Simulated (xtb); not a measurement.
## Frequency calculation, with input and output: CH$_{3}$BrCl$_{2}$Ga (charge −1)

System: CH$_{3}$BrCl$_{2}$Ga, charge −1, SMILES [CH3][Ga-]([Cl])([Cl])[Br].
Method: GFN1-xTB (xtb 6.7.1).

The geometry was optimised with GFN1-xTB.

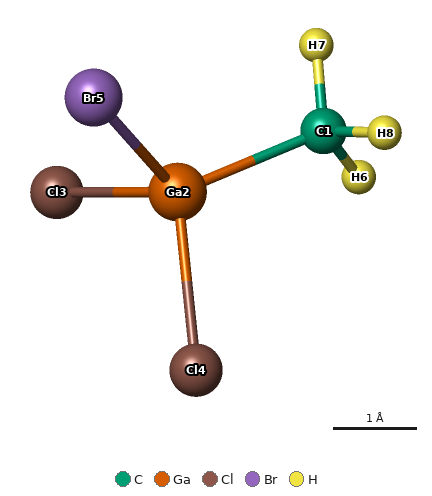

The structure (ball-and-stick view, seen at a tilt; atoms are numbered from 1 in the order of the input). Sticks mark near contacts.

Summary

```csv
quantity,value
outcome,converged
electrons treated,32
total energy,−17.903655 hartree
dispersion energy,−0.003816 hartree
basis functions,50
HOMO,−6.95 eV
LUMO,−1.45 eV
zero-point energy,0.037679 hartree
"wavenumbers, lowest and highest",67 and 3000 cm⁻¹
hardware,"1 thread of Intel Xeon @ 2.50GHz (Skylake/Cascade Lake), 189 GiB of memory available, shared host"
wall time,1.5 s
peak memory,0.072 GiB
```

Input (mol.xyz)
```
8

C     -0.79174700    -0.19216700     0.84585200
Ga     0.56632100     0.15497700    -0.59735200
Cl     2.31274100    -1.25961300    -0.38158900
Cl    -0.32055000    -0.28851400    -2.62573500
Br     1.43513500     2.35761700    -0.66392800
H     -1.15871400    -1.22278200     0.83909100
H     -0.37661700    -0.00802600     1.84257500
H     -1.66658000     0.45850700     0.74107700
```

File xcontrol
```
$symmetry
   desy=0.3
$end
```

Run as:
```bash
xtb -c -1 --gfn 1 --hess -I xcontrol -- mol.xyz > xtb.out 2> xtb.err
```

Output
```
* xtb version 6.7.1
   ID    Z sym.   atoms
    1    6 C      1
    2   31 Ga     2
    3   17 Cl     3, 4
    4   35 Br     5
    5    1 H      6-8

           -------------------------------------------------
          |                Calculation Setup                |
           -------------------------------------------------

          program call               : xtb -c -1 --gfn 1 --hess -I xcontrol -- mol.xyz
          coordinate file            : mol.xyz
          omp threads                :                     1

           -------------------------------------------------
          |                 G F N 1 - x T B                 |
           -------------------------------------------------

      * Hamiltonian:
        H0-scaling (s, p, d)           1.850000    2.250000    2.000000
        zeta-weighting                 0.000000
      * Dispersion:
        s8                             2.400000
        a1                             0.630000
        a2                             5.000000
        s9                             0.000000
      * Repulsion:
        kExp                           1.500000
        rExp                           1.000000
      * Coulomb:
        alpha                          2.000000
        third order                    atomic
        anisotropic                    false
      * Halogen bond correction:
        rad-scale                      1.300000
        damping                        0.440000

          ...................................................
          :                      SETUP                      :
          :.................................................:
          :  # basis functions                  50          :
          :  # atomic orbitals                  46          :
          :  # shells                           20          :
          :  # electrons                        32          :
          :  # halogen bonds                     0          :
          :  max. iterations                   250          :
          :  Hamiltonian                  GFN1-xTB          :
          :  restarted?                      false          :
          :  GBSA solvation                  false          :
          :  PC potential                    false          :
          :  electronic temp.          300.0000000     K    :
          :  accuracy                    1.0000000          :
          :  -> integral cutoff          0.2500000E+02      :
          :  -> integral neglect         0.1000000E-07      :
          :  -> SCF convergence          0.1000000E-05 Eh   :
          :  -> wf. convergence          0.2000000E-04 e    :
          :  Broyden damping             0.4000000          :
          :  net charge                         -1          :
          :  unpaired electrons                  0          :
          ...................................................

 iter      E             dE          RMSdq      gap      omega  full diag
   1    -17.1810057 -0.171810E+02  0.984E+00    2.16       0.0  T
   2    -17.7292820 -0.548276E+00  0.512E+00    3.05       1.0  T
   3    -17.9576252 -0.228343E+00  0.322E+00    5.58       1.0  T
   4    -17.9562861  0.133914E-02  0.121E+00    5.04       1.0  T
   5    -17.9679554 -0.116693E-01  0.208E-01    5.43       1.0  T
   6    -17.9686278 -0.672379E-03  0.956E-02    5.52       1.0  T
   7    -17.9686968 -0.690907E-04  0.224E-02    5.51       1.6  T
   8    -17.9687008 -0.394575E-05  0.570E-03    5.51       6.2  T
   9    -17.9687009 -0.123007E-06  0.203E-03    5.51      17.4  T
  10    -17.9687009 -0.229988E-07  0.449E-04    5.51      78.8  T
  11    -17.9687009 -0.111159E-08  0.281E-05    5.51    1257.2  T
  12    -17.9687009  0.860467E-11  0.360E-05    5.51     980.9  T

   *** convergence criteria satisfied after 12 iterations ***

         #    Occupation            Energy/Eh            Energy/eV
      -------------------------------------------------------------
         1        2.0000           -0.7190436             -19.5662
       ...           ...                  ...                  ...
        10        2.0000           -0.3196854              -8.6991
        11        2.0000           -0.3102524              -8.4424
        12        2.0000           -0.3014750              -8.2036
        13        2.0000           -0.2907820              -7.9126
        14        2.0000           -0.2677573              -7.2860
        15        2.0000           -0.2632922              -7.1645
        16        2.0000           -0.2555835              -6.9548 (HOMO)
        17                         -0.0532740              -1.4497 (LUMO)
        18                          0.0252114               0.6860
        19                          0.0517150               1.4072
        20                          0.0590436               1.6067
        21                          0.0812890               2.2120
       ...                                ...                  ...
        46                          0.8886874              24.1824
      -------------------------------------------------------------
                  HL-Gap            0.2023095 Eh            5.5051 eV
             Fermi-level           -0.1544287 Eh           -4.2022 eV

 SCC (total)                   0 d,  0 h,  0 min,  0.033 sec
 SCC setup                      ...        0 min,  0.000 sec (  0.483%)
 Dispersion                     ...        0 min,  0.000 sec (  0.158%)
 classical contributions        ...        0 min,  0.000 sec (  0.072%)
 integral evaluation            ...        0 min,  0.008 sec ( 22.779%)
 iterations                     ...        0 min,  0.010 sec ( 30.961%)
 molecular gradient             ...        0 min,  0.015 sec ( 44.351%)
 printout                       ...        0 min,  0.000 sec (  1.123%)

         :::::::::::::::::::::::::::::::::::::::::::::::::::::
         ::                     SUMMARY                     ::
         :::::::::::::::::::::::::::::::::::::::::::::::::::::
         :: total energy             -17.903655329532 Eh    ::
         :: gradient norm              0.000016906586 Eh/a0 ::
         :: HOMO-LUMO gap              5.505120455848 eV    ::
         ::.................................................::
         :: SCC energy               -17.968700939328 Eh    ::
         :: -> electrostatic           0.086919238365 Eh    ::
         :: repulsion energy           0.068861495389 Eh    ::
         :: dispersion energy         -0.003815885593 Eh    ::
         :: halogen bond corr.         0.000000000000 Eh    ::
         :: add. restraining           0.000000000000 Eh    ::
         :: total charge              -1.000000000000 e     ::
         :::::::::::::::::::::::::::::::::::::::::::::::::::::

           -------------------------------------------------
          |                Numerical Hessian                |
           -------------------------------------------------
step length          :   0.00500
SCC accuracy         :   0.30000
Hessian scale factor :   1.00000
frozen atoms in %    :   0.00000    0
RMS gradient         :   0.00002
estimated CPU  time      0.02 min

writing file <hessian>.

 projected vibrational frequencies (cm⁻¹)
eigval :       -0.00    -0.00    -0.00    -0.00     0.00     0.00
eigval :       66.88    94.05    96.92   125.22   127.52   130.07
eigval :      278.52   279.96   317.82   527.37   662.45   662.83
eigval :     1273.58  1471.16  1471.79  2963.40  2989.12  3000.38
           -------------------------------------------------
          |                Property Printout                |
           -------------------------------------------------

    * Orbital Energies and Occupations

         #    Occupation            Energy/Eh            Energy/eV
      -------------------------------------------------------------
         1        2.0000           -0.7190435             -19.5662
       ...           ...                  ...                  ...
         4        2.0000           -0.4615130             -12.5584
         5        2.0000           -0.3872379             -10.5373
         6        2.0000           -0.3574443              -9.7266
         7        2.0000           -0.3556754              -9.6784
         8        2.0000           -0.3236197              -8.8061
         9        2.0000           -0.3226314              -8.7792
        10        2.0000           -0.3196853              -8.6991
        11        2.0000           -0.3102523              -8.4424
        12        2.0000           -0.3014749              -8.2036
        13        2.0000           -0.2907822              -7.9126
        14        2.0000           -0.2677579              -7.2861
        15        2.0000           -0.2632930              -7.1646
        16        2.0000           -0.2555839              -6.9548 (HOMO)
        17                         -0.0532742              -1.4497 (LUMO)
        18                          0.0252112               0.6860
        19                          0.0517148               1.4072
        20                          0.0590434               1.6067
        21                          0.0812883               2.2120
        22                          0.0837309               2.2784
        23                          0.0915808               2.4920
        24                          0.0943086               2.5663
        25                          0.1127731               3.0687
        26                          0.1454823               3.9588
        27                          0.1459515               3.9715
       ...                                ...                  ...
        46                          0.8886875              24.1824
      -------------------------------------------------------------
                  HL-Gap            0.2023097 Eh            5.5051 eV
             Fermi-level           -0.1544291 Eh           -4.2022 eV

  Mulliken/CM5 charges         n(s)   n(p)   n(d)
     1C    -0.18652 -0.32220   1.005  3.181  0.000
     2Ga    0.16569  0.11347   1.119  1.122  0.593
     3Cl   -0.41605 -0.41028   1.901  5.521 -0.006
     4Cl   -0.41606 -0.41029   1.901  5.521 -0.006
     5Br   -0.17785 -0.15585   1.905  5.286 -0.013
     6H     0.01557  0.06706   0.984  0.000  0.000
     7H     0.00758  0.05900   0.992  0.000  0.000
     8H     0.00765  0.05907   0.992  0.000  0.000

Wiberg/Mayer (AO) data.
largest (>0.10) Wiberg bond orders for each atom

 ---------------------------------------------------------------------------
     #   Z sym  total        # sym  WBO       # sym  WBO       # sym  WBO
 ---------------------------------------------------------------------------
     1   6 C    3.927 --     6 H    0.963     7 H    0.963     8 H    0.963
                             2 Ga   0.852
     2  31 Ga   3.879 --     5 Br   1.155     3 Cl   0.887     4 Cl   0.887
                             1 C    0.852
     3  17 Cl   1.008 --     2 Ga   0.887
     4  17 Cl   1.008 --     2 Ga   0.887
     5  35 Br   1.315 --     2 Ga   1.155
     6   1 H    1.005 --     1 C    0.963
     7   1 H    1.006 --     1 C    0.963
     8   1 H    1.006 --     1 C    0.963
 ---------------------------------------------------------------------------

Topologies differ in total number of bonds
Writing topology from bond orders to xtbtopo.mol

 dipole moment from electron density (au)
     X       Y       Z
  -2.2165   0.0385   2.6176  total (Debye):    8.719

           -------------------------------------------------
          |               Frequency Printout                |
           -------------------------------------------------
 projected vibrational frequencies (cm⁻¹)
eigval :       -0.00    -0.00    -0.00    -0.00     0.00     0.00
eigval :       66.88    94.05    96.92   125.22   127.52   130.07
eigval :      278.52   279.96   317.82   527.37   662.45   662.83
eigval :     1273.58  1471.16  1471.79  2963.40  2989.12  3000.38
 reduced masses (amu)
   1: 34.44   2: 62.50   3: 46.96   4: 58.10   5: 45.94   6: 66.18   7:  1.33   8: 47.63
   9: 36.39  10: 44.46  11: 25.81  12: 35.41  13: 47.65  14: 47.39  15: 67.24  16: 20.56
Molecule has the following symmetry elements: (sigma)
It seems to be the Cs point group
  17:  3.46  18:  3.58  19:  3.16  20:  1.63  21:  1.63  22:  1.31  23:  1.98  24:  1.96
 IR intensities (km·mol⁻¹)
   1:  0.59   2:  2.81   3:  1.97   4:  4.36   5:  5.52   6:  0.27   7:  0.00   8:  1.67
   9:  3.13  10: 19.29  11: 13.38  12: 17.98  13:157.95  14: 49.67  15: 86.12  16:102.28
  17:115.99  18:123.43  19:  3.54  20:  1.58  21:  0.88  22: 40.74  23: 56.24  24: 50.64
 Raman intensities (Ä⁴*amu⁻¹)
   1:  0.00   2:  0.00   3:  0.00   4:  0.00   5:  0.00   6:  0.00   7:  0.00   8:  0.00
   9:  0.00  10:  0.00  11:  0.00  12:  0.00  13:  0.00  14:  0.00  15:  0.00  16:  0.00
  17:  0.00  18:  0.00  19:  0.00  20:  0.00  21:  0.00  22:  0.00  23:  0.00  24:  0.00
 output can be read by thermo (or use thermo option).
 writing <g98.out> molden fake output.
 recommended (thermochemical) frequency scaling factor: 1.0
           -------------------------------------------------
          |             Thermodynamic Functions             |
           -------------------------------------------------

cs  symmetry found (for desy threshold:  0.30E+00) used in thermo

          ...................................................
          :                      SETUP                      :
          :.................................................:
          :  # frequencies                          18      :
          :  # imaginary freq.                       0      :
          :  linear?                             false      :
          :  only rotor calc.                    false      :
          :  symmetry                               cs      :
          :  rotational number                       1      :
          :  scaling factor                  1.0000000      :
          :  rotor cutoff                   50.0000000 cm⁻¹ :
          :  imag. cutoff                  -20.0000000 cm⁻¹ :
          :.................................................:

    mode    ω/cm⁻¹     T·S(HO)/kcal·mol⁻¹    T·S(FR)/kcal·mol⁻¹   T·S(vib)
   ------------------------------------------------------------------------
       1     66.88    -1.26512 ( 76.19%)    -0.97026 ( 23.81%)    -1.19492
       2     94.05    -1.06562 ( 92.60%)    -0.86930 (  7.40%)    -1.05109
       3     96.92    -1.04812 ( 93.38%)    -0.86040 (  6.62%)    -1.03570
       4    125.22    -0.89989 ( 97.52%)    -0.78452 (  2.48%)    -0.89703
       5    127.52    -0.88942 ( 97.69%)    -0.77913 (  2.31%)    -0.88688
       6    130.07    -0.87805 ( 97.86%)    -0.77325 (  2.14%)    -0.87581
       7    278.52    -0.45997 ( 99.90%)    -0.54773 (  0.10%)    -0.46006
       8    279.96    -0.45734 ( 99.90%)    -0.54620 (  0.10%)    -0.45743
   ------------------------------------------------------------------------

   temp. (K)  partition function   enthalpy   heat capacity  entropy
                                   cal/mol     cal/K/mol   cal/K/mol   J/K/mol
 298.15  VIB   755.                 3836.271     19.604     25.685
         ROT  0.890E+06              888.752      2.981     30.205
         INT  0.672E+09             4725.024     22.585     55.890
         TR   0.350E+28             1481.254      4.968     42.253
         TOT                        6206.2776    27.5533    98.1429   410.6300

       T/K    H(0)-H(T)+PV         H(T)/Eh          T*S/Eh         G(T)/Eh
   ------------------------------------------------------------------------
    298.15    0.989033E-02    0.475690E-01    0.466309E-01    0.938121E-03
   ------------------------------------------------------------------------

         :::::::::::::::::::::::::::::::::::::::::::::::::::::
         ::                  THERMODYNAMIC                  ::
         :::::::::::::::::::::::::::::::::::::::::::::::::::::
         :: total free energy         -17.902717208406 Eh   ::
         ::.................................................::
         :: total energy              -17.903655329542 Eh   ::
         :: zero point energy           0.037678661427 Eh   ::
         :: G(RRHO) w/o ZPVE           -0.036740540292 Eh   ::
         :: G(RRHO) contrib.            0.000938121135 Eh   ::
         :::::::::::::::::::::::::::::::::::::::::::::::::::::

           -------------------------------------------------
          | TOTAL ENERGY              -17.903655329542 Eh   |
          | TOTAL ENTHALPY            -17.856086335222 Eh   |
          | TOTAL FREE ENERGY         -17.902717208406 Eh   |
          | GRADIENT NORM               0.000016446932 Eh/α |
          | HOMO-LUMO GAP               5.505128302687 eV   |
           -------------------------------------------------

------------------------------------------------------------------------
------------------------------------------------------------------------
 total:
 *  cpu-time:     0 d,  0 h,  0 min,  1.375 sec
 * ratio c/w:     0.999 speedup
 SCF:
 *  cpu-time:     0 d,  0 h,  0 min,  0.033 sec
 * ratio c/w:     0.994 speedup
 analytical hessian:
 *  cpu-time:     0 d,  0 h,  0 min,  1.323 sec
 * ratio c/w:     0.999 speedup
```

Standard error
```
normal termination of xtb
```

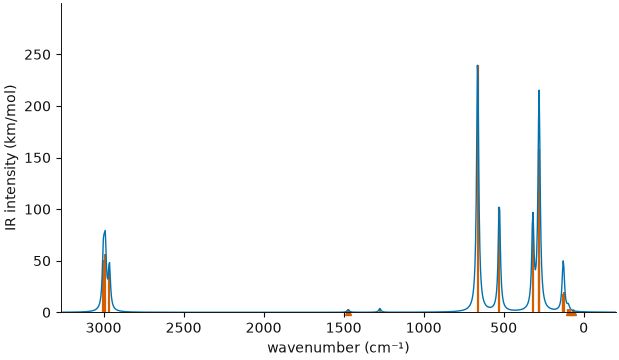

Harmonic infrared spectrum, unscaled: sticks (degenerate modes added up, dark ones marked on the axis) with a Lorentzian envelope of 16 cm⁻¹ full width, scaled to the tallest stick. 18 modes from 67 to 3000 cm⁻¹, none imaginary. The strongest line is at 663 cm⁻¹ (239 km/mol).

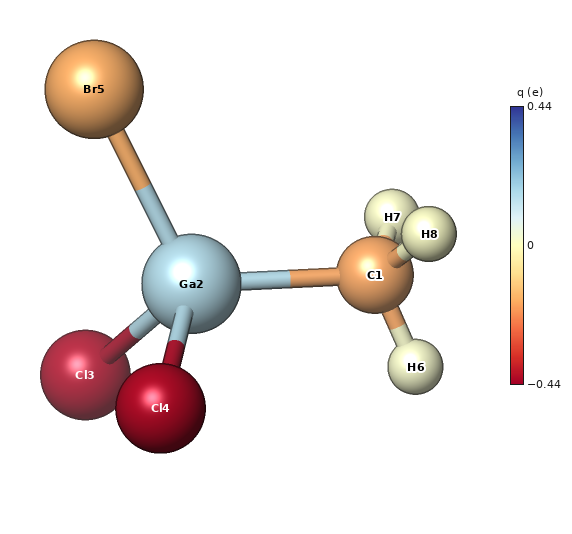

Mulliken charges, as the colour of each atom (ball-and-stick view, seen at a tilt; atoms are numbered from 1 in the order of the input). By element: C −0.19, Ga +0.17, Cl −0.42, Br −0.18 and H +0.01 to +0.02 e.
